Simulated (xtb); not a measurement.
Frequency calculation, with input and output: CH9NSi2 (part 1 of 2)

CH9NSi2, computed with GFN2-xTB (xtb 6.7.1 later snapshot).

The geometry was optimised with GFN2-xTB.

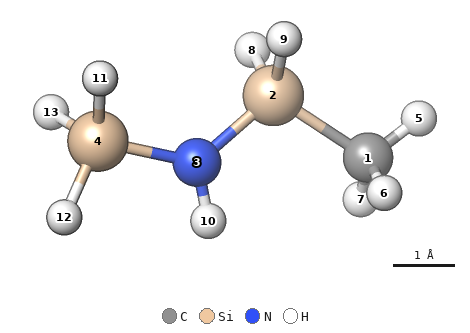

Fig. 1: The input geometry (ball-and-stick view, seen at a tilt; atoms are numbered from 1 in the order of the input). Bond lengths as drawn: C–H 1.09 Å, C–Si 1.89 Å, H–N 1.01 Å, H–Si 1.46 to 1.47 Å and N–Si 1.73 Å.

The input (mol.coord):
```
$coord
      1.217871795538      3.699497936919     -1.829311580421  c
     -1.037421847897      1.021283586793     -1.079109206206  si
      0.558489658872     -1.062290643697      0.877721093105  n
     -0.556316473829     -3.803659640908      2.268521726307  si
      0.293606747983      5.111917036986     -2.993269489623  h
      1.875194130727      4.634666704212     -0.124684129703  h
      2.868490873614      3.039227628974     -2.856094270237  h
     -1.842388485204     -0.231944984537     -3.426130155730  h
     -3.265333359786      1.933718948807      0.292038275300  h
      2.447686660183     -0.840795844630      0.928989362866  h
     -2.950353809333     -3.193939506797      3.501322358229  h
      1.391140783905     -4.569301077561      4.077499853628  h
     -0.962116261831     -5.803934743824      0.390285136519  h
$end
```

File input.inp:
```
$chrg 0
$spin 0
$hess
   sccacc=1
$end
```

Run on 1 thread of Arm Neoverse N1, 98 GiB of memory available, shared host.

Launched with:
```bash
xtb mol.coord --hess --input input.inp | tee run.log
```

The program's output:
```
* xtb version 6.7.1
   ID    Z sym.   atoms
    1    6 c      1
    2   14 si     2, 4
    3    7 n      3
    4    1 h      5-13

           -------------------------------------------------
          |                Calculation Setup                |
           -------------------------------------------------

          program call               : xtb mol.coord --hess --input input.inp
          coordinate file            : mol.coord
          omp threads                :                     1

           -------------------------------------------------
          |                 G F N 2 - x T B                 |
           -------------------------------------------------

      * Hamiltonian:
        H0-scaling (s, p, d)           1.850000    2.230000    2.230000
        zeta-weighting                 0.500000
      * Dispersion:
        s8                             2.700000
        a1                             0.520000
        a2                             5.000000
        s9                             5.000000
      * Repulsion:
        kExp                           1.500000    1.000000
        rExp                           1.000000
      * Coulomb:
        alpha                          2.000000
        third order                    shell-resolved
        anisotropic                    true
        a3                             3.000000
        a5                             4.000000
        cn-shift                       1.200000
        cn-exp                         4.000000
        max-rad                        5.000000

          ...................................................
          :                      SETUP                      :
          :.................................................:
          :  # basis functions                  37          :
          :  # atomic orbitals                  35          :
          :  # shells                           19          :
          :  # electrons                        26          :
          :  max. iterations                   250          :
          :  Hamiltonian                  GFN2-xTB          :
          :  restarted?                      false          :
          :  GBSA solvation                  false          :
          :  PC potential                    false          :
          :  electronic temp.          300.0000000     K    :
          :  accuracy                    1.0000000          :
          :  -> integral cutoff          0.2500000E+02      :
          :  -> integral neglect         0.1000000E-07      :
          :  -> SCF convergence          0.1000000E-05 Eh   :
          :  -> wf. convergence          0.1000000E-03 e    :
          :  Broyden damping             0.4000000          :
          :  net charge                          0          :
          :  unpaired electrons                  0          :
          ...................................................

 iter      E             dE          RMSdq      gap      omega  full diag
   1    -13.2053838 -0.132054E+02  0.578E+00    5.44       0.0  T
   2    -13.3049287 -0.995449E-01  0.298E+00    5.05       1.0  T
   3    -13.3074226 -0.249383E-02  0.225E+00    5.35       1.0  T
   4    -13.3097667 -0.234411E-02  0.112E+00    5.21       1.0  T
   5    -13.3097286  0.380944E-04  0.487E-01    5.23       1.0  T
   6    -13.3102441 -0.515534E-03  0.184E-01    5.23       1.0  T
   7    -13.3102574 -0.132442E-04  0.538E-02    5.21       1.0  T
   8    -13.3102565  0.884869E-06  0.326E-02    5.22       1.0  T
   9    -13.3102591 -0.258807E-05  0.112E-02    5.21       2.5  T
  10    -13.3102594 -0.352822E-06  0.278E-03    5.21      10.0  T
  11    -13.3102594 -0.288523E-09  0.189E-03    5.21      14.7  T
  12    -13.3102594 -0.289693E-08  0.888E-04    5.21      31.2  T
  13    -13.3102594 -0.313742E-08  0.240E-04    5.21     115.6  T

   *** convergence criteria satisfied after 13 iterations ***

         #    Occupation            Energy/Eh            Energy/eV
      -------------------------------------------------------------
         1        2.0000           -0.7327413             -19.9389
       ...           ...                  ...                  ...
         7        2.0000           -0.4634134             -12.6101
         8        2.0000           -0.4347519             -11.8302
         9        2.0000           -0.4311724             -11.7328
        10        2.0000           -0.4185090             -11.3882
        11        2.0000           -0.4172441             -11.3538
        12        2.0000           -0.3983729             -10.8403
        13        2.0000           -0.3750717             -10.2062 (HOMO)
        14                         -0.1835919              -4.9958 (LUMO)
        15                         -0.1671609              -4.5487
        16                         -0.1621677              -4.4128
        17                         -0.1494964              -4.0680
        18                         -0.1426334              -3.8813
       ...                                ...                  ...
        35                          0.8056503              21.9229
      -------------------------------------------------------------
                  HL-Gap            0.1914798 Eh            5.2104 eV
             Fermi-level           -0.2793318 Eh           -7.6010 eV

 SCC (total)                   0 d,  0 h,  0 min,  0.010 sec
 SCC setup                      ...        0 min,  0.000 sec (  0.987%)
 Dispersion                     ...        0 min,  0.000 sec (  0.806%)
 classical contributions        ...        0 min,  0.000 sec (  0.127%)
 integral evaluation            ...        0 min,  0.001 sec ( 11.817%)
 iterations                     ...        0 min,  0.006 sec ( 59.064%)
 molecular gradient             ...        0 min,  0.003 sec ( 26.172%)
 printout                       ...        0 min,  0.000 sec (  0.887%)

         :::::::::::::::::::::::::::::::::::::::::::::::::::::
         ::                     SUMMARY                     ::
         :::::::::::::::::::::::::::::::::::::::::::::::::::::
         :: total energy             -13.151039206601 Eh    ::
         :: gradient norm              0.000030797138 Eh/a0 ::
         :: HOMO-LUMO gap              5.210431027803 eV    ::
         ::.................................................::
         :: SCC energy               -13.310253465527 Eh    ::
         :: -> isotropic ES            0.038126468786 Eh    ::
         :: -> anisotropic ES          0.007817368949 Eh    ::
         :: -> anisotropic XC          0.004143100207 Eh    ::
         :: -> dispersion             -0.008055429190 Eh    ::
         :: repulsion energy           0.159214258926 Eh    ::
         :: add. restraining           0.000000000000 Eh    ::
         :: total charge               0.000000000000 e     ::
         :::::::::::::::::::::::::::::::::::::::::::::::::::::

           -------------------------------------------------
          |                Numerical Hessian                |
           -------------------------------------------------
step length          :   0.00500
SCC accuracy         :   1.00000
Hessian scale factor :   1.00000
frozen atoms in %    :   0.00000    0
RMS gradient         :   0.00003
estimated CPU  time      0.01 min

writing file <hessian>, containing the non-mass-weighted Hessian matrix in atomic units (Eₕ/Bohr²).

 projected vibrational frequencies (cm⁻¹)
eigval :       -0.00    -0.00    -0.00     0.00     0.00     0.00
eigval :       43.92    73.71   126.53   138.57   221.46   259.25
eigval :      477.33   548.76   571.05   606.05   678.65   728.59
eigval :      758.69   763.68   794.36   804.71   814.99   824.35
eigval :      859.04   988.63  1199.26  1376.12  1493.90  1499.62
eigval :     2179.62  2210.26  2230.34  2247.61  2272.00  3034.71
eigval :     3038.47  3054.44  3477.83
           -------------------------------------------------
          |                Property Printout                |
           -------------------------------------------------

    * Orbital Energies and Occupations

         #    Occupation            Energy/Eh            Energy/eV
      -------------------------------------------------------------
         1        2.0000           -0.7327419             -19.9389
         2        2.0000           -0.7013705             -19.0853
         3        2.0000           -0.5626041             -15.3092
         4        2.0000           -0.5470171             -14.8851
         5        2.0000           -0.4686221             -12.7519
         6        2.0000           -0.4639967             -12.6260
         7        2.0000           -0.4634130             -12.6101
         8        2.0000           -0.4347528             -11.8302
         9        2.0000           -0.4311734             -11.7328
        10        2.0000           -0.4185098             -11.3882
        11        2.0000           -0.4172449             -11.3538
        12        2.0000           -0.3983725             -10.8403
        13        2.0000           -0.3750727             -10.2062 (HOMO)
        14                         -0.1835930              -4.9958 (LUMO)
        15                         -0.1671623              -4.5487
        16                         -0.1621691              -4.4128
        17                         -0.1494962              -4.0680
        18                         -0.1426343              -3.8813
        19                         -0.1292244              -3.5164
        20                         -0.0530002              -1.4422
        21                         -0.0394665              -1.0739
        22                         -0.0083934              -0.2284
        23                          0.0110788               0.3015
        24                          0.1201641               3.2698
       ...                                ...                  ...
        35                          0.8056498              21.9228
      -------------------------------------------------------------
                  HL-Gap            0.1914797 Eh            5.2104 eV
             Fermi-level           -0.2793329 Eh           -7.6010 eV

     #   Z          covCN         q      C6AA      α(0)
     1   6          3.650    -0.201    24.843     7.159
     2  14          3.622     0.488    98.105    19.007
     3   7          2.500    -0.447    31.783     8.372
     4  14          3.667     0.478    97.932    18.965
     5   1          0.925     0.013     2.842     2.637
     6   1          0.925     0.025     2.656     2.549
     7   1          0.925     0.022     2.708     2.573
     8   1          0.916    -0.102     5.623     3.709
     9   1          0.918    -0.099     5.520     3.675
    10   1          0.862     0.149     1.405     1.857
    11   1          0.919    -0.108     5.865     3.787
    12   1          0.918    -0.108     5.862     3.787
    13   1          0.917    -0.109     5.896     3.798

 Mol. C6AA /au·bohr⁶  :       2322.334890
 Mol. C8AA /au·bohr⁸  :      79280.682790
 Mol. α(0) /au        :         81.874190

Wiberg/Mayer (AO) data.
largest (>0.10) Wiberg bond orders for each atom

 ---------------------------------------------------------------------------
     #   Z sym  total        # sym  WBO       # sym  WBO       # sym  WBO
```
